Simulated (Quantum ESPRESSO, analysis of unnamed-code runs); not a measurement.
**C (Fd-3m):B_C-B_C (0), modes by finite differences (Quantum ESPRESSO)**

Aim: the highest vibrational modes at B_C-B_C in C (Fd-3m), charge 0, from forces under small displacements. Model: a cell of 64 host atoms with 2 B put on sites of the host.

Calculated with Quantum ESPRESSO 7.5; Quantum ESPRESSO plane-wave DFT, PBE, GBRV 1.5 PBE potentials; relaxation and finite-displacement force constants of a defect supercell.

## Step 1: Set-up

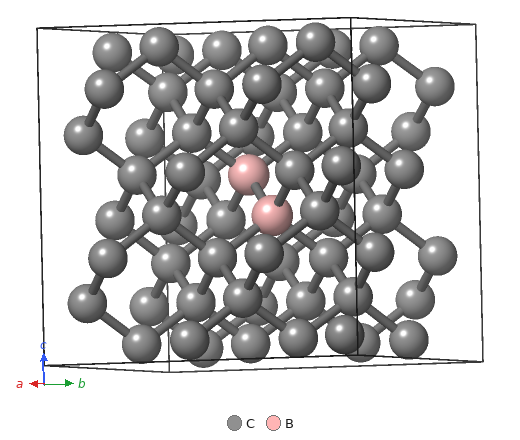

The cell as given, slightly off an axis (carbon grey, boron pink). Bonds to atoms that aren't drawn are left out.

The cell holds 64 atoms: 62 C and 2 B. Cell: a = 7.142 Å, b = 7.142 Å, c = 7.142 Å, α = 90.0°, β = 90.0°, γ = 90.0°. It derives from C. Nearest the centre at fractional (0.438, 0.438, 0.562): B57 at 0.78 Å, B16 at 0.78 Å, C61 at 1.94 Å, C12 at 1.95 Å, C27 at 1.95 Å, C42 at 1.95 Å, C38 at 1.96 Å, C23 at 1.97 Å.

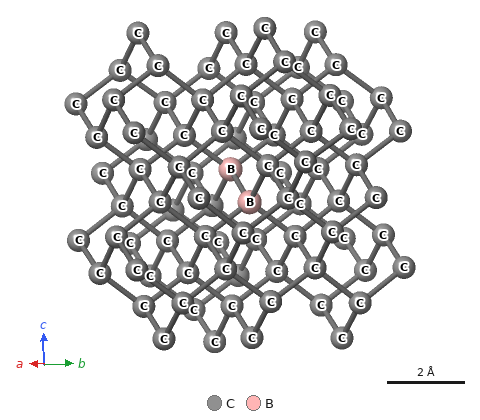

The atoms within 5 Å of the centre.

The host's cell was relaxed beforehand at this level; the supercell's shortest repeat is 7.1 Å, and it is sampled at the zone centre.

## Step 2: Relaxation

Harmonic modes want a structure without forces; the start is slightly displaced and has no symmetry.

The input, pw.in:

```
&CONTROL
  calculation = 'relax'
  prefix = 'pwscf'
  outdir = './tmp'
  pseudo_dir = './pseudo'
  tprnfor = .true.
  disk_io = 'low'
  nstep = 90
  forc_conv_thr = 0.00047
  etot_conv_thr = 0.0001
/
&SYSTEM
  ibrav = 0
  nat = 64
  ntyp = 2
  ecutwfc = 45
  ecutrho = 360
  nbnd = 135
  occupations = 'smearing'
  smearing = 'fd'
  degauss = 0.00073499
  nosym = .true.
/
&ELECTRONS
  conv_thr = 6d-08
  electron_maxstep = 100
  mixing_beta = 0.5
/
&IONS
  ion_dynamics = 'bfgs'
/
ATOMIC_SPECIES
C     12.0110 c_pbe_v1.2.uspp.F.UPF
B     10.8100 b_pbe_v1.4.uspp.F.UPF
CELL_PARAMETERS angstrom
   7.1418918431    0.0000000000    0.0000000000
   0.0000000000    7.1418918431    0.0000000000
   0.0000000000    0.0000000000    7.1418918431
ATOMIC_POSITIONS crystal
C      0.0000025837    0.0006274504   -0.0005757673
C     -0.0018704956    0.2490450623    0.2479172608
C      0.2501263186    0.0028148324    0.2489662266
C      0.2486968266    0.2510288073    0.0007495640
C      0.1252213998    0.1230457530    0.1249385629
C      0.1264603341    0.3721767679    0.3740388770
C      0.3710068926    0.1222916047    0.3711318337
C      0.3745062419    0.3723380026    0.1255697321
C      0.0003292218   -0.0003926080    0.4947140903
C     -0.0011314080    0.2498981342    0.7502379810
C      0.2467862806   -0.0010034175    0.7479448322
C      0.2483012122    0.2522281882    0.4983039480
C      0.1249316952    0.1268574697    0.6237742734
C      0.1247653942    0.3752320061    0.8751339598
C      0.3724270350    0.1251599161    0.8778539149
B      0.3717505570    0.3768049476    0.6252506773
C     -0.0013472699    0.5042014425    0.0016009618
C     -0.0025188471    0.7501565052    0.2512112118
C      0.2496035040    0.5014343054    0.2498602947
C      0.2514014093    0.7530213057   -0.0014190825
C      0.1254266487    0.6240269226    0.1252672998
C      0.1225065545    0.8737833022    0.3745879328
C      0.3768876592    0.6274052913    0.3722202160
C      0.3733310255    0.8763586808    0.1208153529
C     -0.0009727882    0.4997956698    0.5026400882
C      0.0014479439    0.7493127589    0.7492258860
C      0.2494745186    0.5031998442    0.7491010261
C      0.2493621850    0.7507405371    0.4997463478
C      0.1245856471    0.6226601428    0.6249758016
C      0.1240683535    0.8774491993    0.8763716712
C      0.3749492916    0.6264037899    0.8742861775
C      0.3772097640    0.8749886594    0.6262252685
C      0.4972887578    0.0007281265   -0.0035457078
C      0.4957252315    0.2493605121    0.2481098966
C      0.7503445574    0.0047146261    0.2482531452
C      0.7486895414    0.2504314066    0.0010354678
C      0.6246294972    0.1245674879    0.1264753716
C      0.6260919536    0.3728289874    0.3748336968
C      0.8750741124    0.1227852830    0.3755457359
C      0.8731980479    0.3770416160    0.1254048211
C      0.5001875690   -0.0012413273    0.4997508857
C      0.4958041658    0.2476237232    0.7507620666
C      0.7455294050    0.0017781182    0.7463327018
C      0.7515893656    0.2482242162    0.5016361024
C      0.6252750347    0.1217722104    0.6276235669
C      0.6280279942    0.3748617910    0.8744246981
C      0.8746642340    0.1229519033    0.8773073440
C      0.8738597729    0.3748924856    0.6233338524
C      0.4986850688    0.4973164145    0.0026402024
C      0.4996763724    0.7520287096    0.2500279854
C      0.7485415555    0.4993138682    0.2488233558
C      0.7500167164    0.7492118331   -0.0006299207
C      0.6221046019    0.6233053945    0.1284739903
C      0.6235902197    0.8727861039    0.3757084810
C      0.8779556711    0.6219461363    0.3745620449
C      0.8736725102    0.8713013593    0.1265435547
B      0.4999507611    0.5001500482    0.4984199324
C      0.5009551758    0.7488673225    0.7496998627
C      0.7476723378    0.4974458390    0.7528049960
C      0.7489349362    0.7506126115    0.4999290305
C      0.6240734699    0.6239331378    0.6263233523
C      0.6243659923    0.8746819254    0.8750466716
C      0.8774710014    0.6264292662    0.8758035692
C      0.8738163401    0.8720974734    0.6269942824
K_POINTS gamma
```

Started as:

```bash
OMP_NUM_THREADS=1 mpirun -n 4 pw.x -in pw.in > pw.out
```

The program printed:

```text
[shortened: banners, details of potentials and solvers, and blank lines are left out]
     gamma-point specific algorithms are used
     bravais-lattice index     =            0
     lattice parameter (alat)  =      13.4962  a.u.
     unit-cell volume          =    2458.3086 (a.u.)^3
     number of atoms/cell      =           64
     number of atomic types    =            2
     number of electrons       =       254.00
     number of Kohn-Sham states=          135
     kinetic-energy cutoff     =      45.0000  Ry
     charge density cutoff     =     360.0000  Ry
     scf convergence threshold =      6.0E-08
     mixing beta               =       0.5000
     number of iterations used =            8  plain     mixing
     energy convergence thresh.=      1.0E-04
     force convergence thresh. =      4.7E-04
     Exchange-correlation=  SLA  PW   PBX  PBC
                           (   1   4   3   4   0   0   0)
     nstep                     =           90
     crystal axes: (cart. coord. in units of alat)
               a(1) = (   1.000000   0.000000   0.000000 )
               a(2) = (   0.000000   1.000000   0.000000 )
               a(3) = (   0.000000   0.000000   1.000000 )
     PseudoPot. # 1 for C  read from file:
     c_pbe_v1.2.uspp.F.UPF
     Pseudo is Ultrasoft + core correction, Zval =  4.0
     PseudoPot. # 2 for B  read from file:
     b_pbe_v1.4.uspp.F.UPF
     Pseudo is Ultrasoft + core correction, Zval =  3.0
     atomic species   valence    mass     pseudopotential
     C                 4.00    12.01100     C ( 1.00)
     B                 3.00    10.81000     B ( 1.00)
     No symmetry found
     site n.     atom                  positions (alat units)
         1        C      tau(   1) = (   0.0000026   0.0006275  -0.0005758  )
         2        C      tau(   2) = (  -0.0018705   0.2490451   0.2479173  )
         3        C      tau(   3) = (   0.2501263   0.0028148   0.2489662  )
         4        C      tau(   4) = (   0.2486968   0.2510288   0.0007496  )
[...]
number of k points=     1  Fermi-Dirac smearing, width (Ry)=  0.0007
                       cart. coord. in units 2pi/alat
        k(    1) = (   0.0000000   0.0000000   0.0000000), wk =   2.0000000
     Dense  grid:   141621 G-vectors     FFT dimensions: (  81,  81,  81)
     Smooth grid:    50189 G-vectors     FFT dimensions: (  60,  60,  60)
     starting charge     253.9969, renormalised to     254.0000
     Self-consistent Calculation
     iteration #  1     ecut=    45.00 Ry     beta= 0.50
     total energy              =    -723.70231315 Ry
     estimated scf accuracy    <       4.39753659 Ry
     iteration #  2     ecut=    45.00 Ry     beta= 0.50
     total energy              =    -723.56995003 Ry
     estimated scf accuracy    <       1.74656665 Ry
     iteration #  3     ecut=    45.00 Ry     beta= 0.50
     total energy              =    -723.87756893 Ry
     estimated scf accuracy    <       0.79751966 Ry
[...]
estimated scf accuracy    <       0.00000017 Ry
[... 43 further cycles ...]
     iteration #  5     ecut=    45.00 Ry     beta= 0.50
     total energy              =    -724.08474273 Ry
     estimated scf accuracy    <          9.5E-09 Ry
     iteration #  6     ecut=    45.00 Ry     beta= 0.50
     total energy              =    -724.08474273 Ry
     estimated scf accuracy    <          2.0E-09 Ry
     iteration #  7     ecut=    45.00 Ry     beta= 0.50
     End of self-consistent calculation
          k = 0.0000 0.0000 0.0000 (  6267 PWs)   bands (ev):
    -8.1381  -5.9659  -5.9658  -5.9081  -5.9077  -5.8654  -5.4770  -3.7925
    -3.7925  -3.7834  -3.7817  -3.7816  -3.7770  -3.7381  -3.7376  -3.6149
    -3.6148  -3.4085  -3.0636  -2.3986  -2.3984  -2.2402  -1.4309  -0.0983
    -0.0386  -0.0383   0.0095   0.5029   0.5034   0.5378   0.5423   0.5427
[...]
the Fermi energy is    14.0615 ev
!    total energy              =    -724.08474273 Ry
     estimated scf accuracy    <          1.7E-10 Ry
     smearing contrib. (-TS)   =       0.00000000 Ry
     internal energy E=F+TS    =    -724.08474273 Ry
     The total energy is F=E-TS. E is the sum of the following terms:
     one-electron contribution =     250.37696269 Ry
     hartree contribution      =      63.74272536 Ry
     xc contribution           =    -234.91475981 Ry
     ewald contribution        =    -803.28967098 Ry
     convergence has been achieved in   7 iterations
     Forces acting on atoms (cartesian axes, Ry/au):
     atom    1 type  1   force =     0.00008544   -0.00001084    0.00005680
     atom    2 type  1   force =     0.00018067   -0.00009201    0.00008426
     atom    3 type  1   force =     0.00023798   -0.00015146    0.00047563
     atom    4 type  1   force =     0.00010612   -0.00023458    0.00020717
[...]
Total force =     0.003167     Total SCF correction =     0.000030
     Energy error            =      2.8E-05 Ry
     Gradient error          =      7.8E-04 Ry/Bohr
     number of scf cycles    =   7
     number of bfgs steps    =   6
     energy             old  =    -724.0847150992 Ry
     energy             new  =    -724.0847427332 Ry
     CASE: energy            _new < energy            _old
     new trust radius        =       0.0019239760 bohr
     new conv_thr            =       0.0000000006 Ry
ATOMIC_POSITIONS (crystal)
C               -0.0002574856        0.0002688103       -0.0005739467
C               -0.0010448525        0.2501083962        0.2487285573
C                0.2495595608       -0.0005042882        0.2486852256
C                0.2497568752        0.2503025075       -0.0006717438
[...]
Self-consistent Calculation
     iteration #  1     ecut=    45.00 Ry     beta= 0.50
     total energy              =    -724.08475032 Ry
     estimated scf accuracy    <       0.00000721 Ry
     iteration #  2     ecut=    45.00 Ry     beta= 0.50
     total energy              =    -724.08475115 Ry
     estimated scf accuracy    <       0.00000732 Ry
     iteration #  3     ecut=    45.00 Ry     beta= 0.50
     total energy              =    -724.08475250 Ry
     estimated scf accuracy    <       0.00000029 Ry
[...]
estimated scf accuracy    <       0.00000004 Ry
     iteration #  5     ecut=    45.00 Ry     beta= 0.50
     total energy              =    -724.08475255 Ry
     estimated scf accuracy    <          4.5E-09 Ry
     iteration #  6     ecut=    45.00 Ry     beta= 0.50
     total energy              =    -724.08475255 Ry
     estimated scf accuracy    <          8.4E-10 Ry
     iteration #  7     ecut=    45.00 Ry     beta= 0.50
     End of self-consistent calculation
          k = 0.0000 0.0000 0.0000 (  6267 PWs)   bands (ev):
    -8.1380  -5.9658  -5.9654  -5.9078  -5.9075  -5.8656  -5.4773  -3.7923
    -3.7921  -3.7828  -3.7818  -3.7814  -3.7770  -3.7380  -3.7376  -3.6152
    -3.6151  -3.4085  -3.0639  -2.3986  -2.3985  -2.2404  -1.4313  -0.0980
    -0.0385  -0.0384   0.0091   0.5031   0.5033   0.5386   0.5424   0.5426
[...]
the Fermi energy is    14.0616 ev
!    total energy              =    -724.08475255 Ry
     estimated scf accuracy    <          1.2E-10 Ry
     smearing contrib. (-TS)   =       0.00000000 Ry
     internal energy E=F+TS    =    -724.08475255 Ry
     The total energy is F=E-TS. E is the sum of the following terms:
     one-electron contribution =     250.39945959 Ry
     hartree contribution      =      63.73102627 Ry
     xc contribution           =    -234.91421217 Ry
     ewald contribution        =    -803.30102624 Ry
     convergence has been achieved in   7 iterations
     Forces acting on atoms (cartesian axes, Ry/au):
     atom    1 type  1   force =    -0.00006394   -0.00000062   -0.00011975
     atom    2 type  1   force =    -0.00010227    0.00003333    0.00005240
     atom    3 type  1   force =     0.00024343   -0.00008742    0.00028148
     atom    4 type  1   force =     0.00007317   -0.00006530    0.00013990
[...]
Total force =     0.001583     Total SCF correction =     0.000034
     Energy error            =      9.8E-06 Ry
     Gradient error          =      3.7E-04 Ry/Bohr
     bfgs converged in   8 scf cycles and   7 bfgs steps
     (criteria: energy <  1.0E-04 Ry, force <  4.7E-04 Ry/Bohr)
     End of BFGS Geometry Optimization
     Final energy             =    -724.0847525488 Ry
Begin final coordinates
ATOMIC_POSITIONS (crystal)
C               -0.0002574856        0.0002688103       -0.0005739467
C               -0.0010448525        0.2501083962        0.2487285573
C                0.2495595608       -0.0005042882        0.2486852256
C                0.2497568752        0.2503025075       -0.0006717438
[...]
End final coordinates
   JOB DONE.
```

Run time: 58 s. Hardware: 4 MPI ranks of Arm Neoverse V1, shared host; peak memory 0.63 GiB.

The steps of the relaxation:

```tsv
step	energy less that of the first step (eV)
0	0.0000
1	-1.4451
2	-1.6522
3	-1.6856
4	-1.6931
5	-1.6945
6	-1.6948
7	-1.6950
```

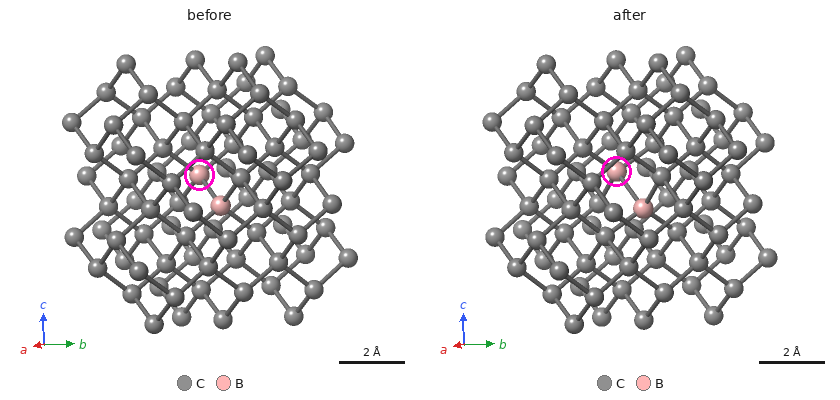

Before and after: the atoms that start within 5 Å of the centre. B16, which moves most, is ringed if it is among them.

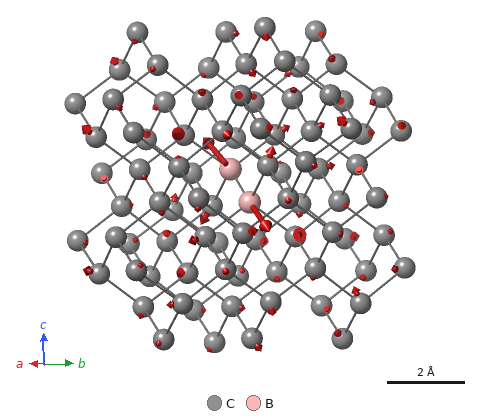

Displacements in the relaxation near the centre, exaggerated; the longest in the cell stands for 0.17 Å.

The atoms that moved most (Å):

```tsv
atom	dx	dy	dz	length
B16	-0.079	-0.111	0.094	0.166
B57	0.093	0.095	-0.087	0.158
C42	0.074	0.006	0.003	0.074
C23	-0.067	-0.009	0.009	0.069
C12	-0.003	-0.027	-0.038	0.047
C43	0.035	-0.017	0.023	0.045
C61	0.012	0.016	0.039	0.044
C35	-0.005	-0.035	0.009	0.037
```

First to last step the energy falls by 1.695 eV; the largest move, 0.17 Å, is that of B16.

## Step 3: Displaced atoms

Forces at +u and −u give one row of force constants by a central difference; the threshold is tighter, since small differences of forces are read.

8 atoms, those nearest to the centre (C12, B16, C23, C27, C38, C42, B57 and C61) are moved by ±0.015 Å along x, y and z, one at a time: 48 runs. The first:

The input, pw.in:

```
&CONTROL
  calculation = 'scf'
  prefix = 'pwscf'
  outdir = './tmp'
  pseudo_dir = './pseudo'
  tprnfor = .true.
  disk_io = 'low'
/
&SYSTEM
  ibrav = 0
  nat = 64
  ntyp = 2
  ecutwfc = 45
  ecutrho = 360
  nbnd = 135
  occupations = 'smearing'
  smearing = 'fd'
  degauss = 0.00073499
  nosym = .true.
/
&ELECTRONS
  conv_thr = 1d-09
  electron_maxstep = 100
  mixing_beta = 0.5
  startingpot = 'file'
  startingwfc = 'file'
/
ATOMIC_SPECIES
C     12.0110 c_pbe_v1.2.uspp.F.UPF
B     10.8100 b_pbe_v1.4.uspp.F.UPF
CELL_PARAMETERS angstrom
   7.1418918431    0.0000000000    0.0000000000
   0.0000000000    7.1418918431    0.0000000000
   0.0000000000    0.0000000000    7.1418918431
ATOMIC_POSITIONS crystal
C     -0.0002574856    0.0002688103   -0.0005739467
C     -0.0010448525    0.2501083962    0.2487285573
[... 9 atom lines left out ...]
C      0.2500293420    0.2484475819    0.4929740394
[... 3 atom lines left out ...]
B      0.3607421666    0.3612324879    0.6384516216
[... 21 atom lines left out ...]
C      0.6256834307    0.3678994794    0.3735079061
[... 3 atom lines left out ...]
C      0.5061807428    0.2484228407    0.7512464806
[... 14 atom lines left out ...]
B      0.5129048119    0.5134086118    0.4862571010
[... 3 atom lines left out ...]
C      0.6256962256    0.6261630439    0.6317545419
[... 2 atom lines left out ...]
C      0.8740013532    0.8744861634    0.6259623544
K_POINTS gamma
```

The program printed:

```text
[shortened: banners, details of potentials and solvers, and blank lines are left out]
[banner, memory and clock lines left out]
     gamma-point specific algorithms are used
     bravais-lattice index     =            0
     lattice parameter (alat)  =      13.4962  a.u.
     unit-cell volume          =    2458.3086 (a.u.)^3
     number of atoms/cell      =           64
     number of atomic types    =            2
     number of electrons       =       254.00
     number of Kohn-Sham states=          135
     kinetic-energy cutoff     =      45.0000  Ry
     charge density cutoff     =     360.0000  Ry
     scf convergence threshold =      1.0E-09
     mixing beta               =       0.5000
     number of iterations used =            8  plain     mixing
     Exchange-correlation=  SLA  PW   PBX  PBC
                           (   1   4   3   4   0   0   0)
     crystal axes: (cart. coord. in units of alat)
               a(1) = (   1.000000   0.000000   0.000000 )
[...]
The initial density is read from file :
     ./tmp/pwscf.save/charge-density
     Self-consistent Calculation
     iteration #  1     ecut=    45.00 Ry     beta= 0.50
     total energy              =    -724.08197239 Ry
     estimated scf accuracy    <       0.00808010 Ry
     iteration #  2     ecut=    45.00 Ry     beta= 0.50
[...]
total energy              =    -724.08441033 Ry
     estimated scf accuracy    <          1.4E-09 Ry
     iteration # 10     ecut=    45.00 Ry     beta= 0.50
[...]
k = 0.0000 0.0000 0.0000 (  6267 PWs)   bands (ev):
    -8.1374  -5.9659  -5.9642  -5.9082  -5.9060  -5.8638  -5.4780  -3.7921
[...]
the Fermi energy is    14.0564 ev
!    total energy              =    -724.08441033 Ry
     estimated scf accuracy    <          2.9E-10 Ry
[...]
convergence has been achieved in  10 iterations
     Forces acting on atoms (cartesian axes, Ry/au):
     atom    1 type  1   force =    -0.00003987   -0.00007506   -0.00014549
[...]
Total force =     0.027332     Total SCF correction =     0.000039
```

It took 9.3 s on 4 MPI ranks; peak memory 0.39 GiB.

Force on B16 when it is itself moved (eV/Å):

```tsv
move	Fx	Fy	Fz
−x	0.5154	-0.1097	0.1077
+x	-0.5117	0.1269	-0.1288
−y	-0.1134	0.5190	0.1075
+y	0.1233	-0.5080	-0.1286
−z	0.1232	0.1266	0.5059
+z	-0.1133	-0.1094	-0.5208
```

The 48 runs took 7.1 min together.

## Step 4: The modes

The force constants among the moved atoms are symmetrised, corrected on the diagonal by the sum over all atoms, weighted by the masses and diagonalised.

Frequencies (cm⁻¹): 602, 668, 689, 689, 697, 697, 841, 841, 867, 867, 910, 945, 957, 963, 1041, 1041, 1043, 1043, 1089, 1093, 1245, 1245, 1298, 1299.

The highest, neighbours within 1.3 cm⁻¹ together:

```tsv
mode (cm⁻¹)	modes	mostly on	share
1299	2	2 B atoms	0.52
1245	2	6 C atoms	0.51
1093	1	6 C atoms	0.98
1089	1	6 C atoms	0.97
1043	2	6 C atoms	1.00
1041	2	6 C atoms	1.00
963	1	6 C atoms	1.00
957	1	6 C atoms	1.00
```

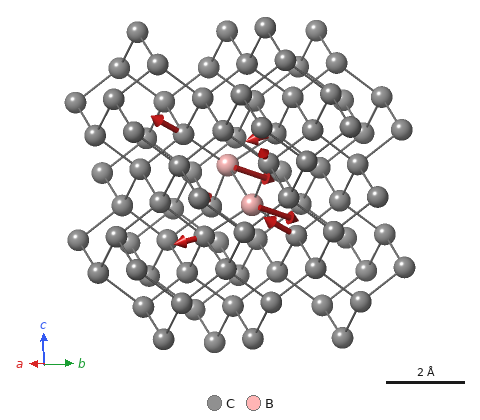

Displacements in the mode at 1299 cm⁻¹; arrows are exaggerated.

## Step 5: Summary of results

```json
{
  "atoms displaced": "8",
  "highest modes": "1299 (2 modes), 1245 (2 modes), 1093, 1089 cm⁻¹",
  "highest mode lies on": "2 B atoms, share 0.52"
}
```

**Reading.** The highest mode lies at 1299 cm⁻¹, with a share of 0.52 on 2 B atoms. In the relaxed cell the nearest neighbours of B16 are C42 at 1.54 Å, C27 at 1.54 Å and C12 at 1.54 Å. The host's spectrum isn't part of this session; modes inside it are discrete here only because the other atoms are held. The runs told in this session's steps took 8.1 min of wall time together, on 4 MPI ranks. Limits: harmonic modes at zero temperature, one cell at the zone centre, and PBE's own bond lengths, which move frequencies by a few per cent; hydrogen in a bridge or a short hydrogen bond is strongly anharmonic, and modes on the outer displaced atoms depend on the cut.

[Logs are printed without paths, hosts, clocks, repeated set-up lines and the standing remarks that a program may print on its own settings, such as how far it seeks lower states.]

[Hosts, paths, dates, database ids (printed as entryN), source tags and the programs' standing remarks are cut or masked in the printed files.]
